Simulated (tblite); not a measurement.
# C2H12F2GeOSi: the cost of one run

Programs: tblite 0.8.0 and PySCF 2.14.0. All values are calculated, for the isolated system unless a continuum is named. Atoms count from 0, parts from 1.

## 1. Starting point

19 atoms, charge 0, multiplicity 1; geometry: rigid parts in contact. Parts: 1 = atoms 0–14, `CO[CH2][GeH2][SiH3]`, charge 0; 2 = atoms 15–16, `F`, charge 0; 3 = atoms 17–18, `F`, charge 0.

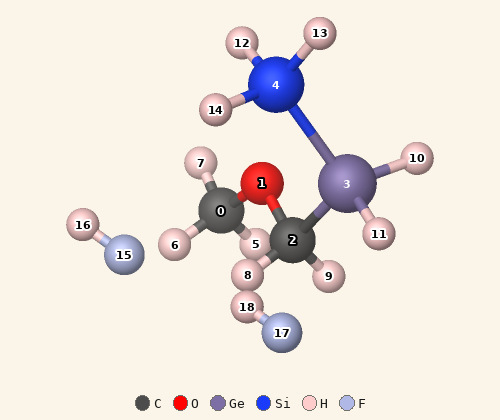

The starting geometry (carbon dark grey, oxygen red, germanium purple, silicon blue, hydrogen pink, fluorine light blue), atoms numbered.

## 2. Bringing the parts together with GFN2-xTB

Job settings and geometry (Å):

```
{"job": {"kind": "dock", "xc": "GFN2-xTB", "basis": "xTB"}, "charge": 0, "multiplicity": 1, "parts": [{"atoms": "0-14", "charge": 0, "multiplicity": 1}, {"atoms": "15-16", "charge": 0, "multiplicity": 1}, {"atoms": "17-18", "charge": 0, "multiplicity": 1}]}
C      2.294292     0.221412     0.904828
O      1.038988    -0.175707     0.419656
C      0.712303     0.414542    -0.827187
Ge    -1.072817    -0.376151    -1.229298
Si    -2.400746    -0.369244     0.681147
H      3.097488    -0.058696     0.211392
H      2.339911     1.308763     1.057014
H      2.446956    -0.287228     1.855542
H      0.744263     1.502783    -0.713963
H      1.462166     0.171590    -1.589108
H     -0.772507    -1.772984    -1.707930
H     -1.680227     0.221394    -2.474594
H     -1.703142    -0.847330     1.869915
H     -3.599939    -1.186696     0.500753
H     -2.873001     0.979759     0.996922
F      0.082277     3.059542     0.976213
H     -0.017635     3.186146     1.895179
F     -0.995701     2.649627    -2.391287
H     -0.687223     2.579556    -1.509445
```

Method: GFN2-xTB search for minima from random contacts, gas phase.

On the command line:

```console
$ OMP_NUM_THREADS=1 python cluster_run.py task.json out
```

One launch serves the whole session: the jobs run in the order shown.

**Question.** How long does this first job take on 1 thread of Arm Neoverse N1, shared host?

About 65 s.
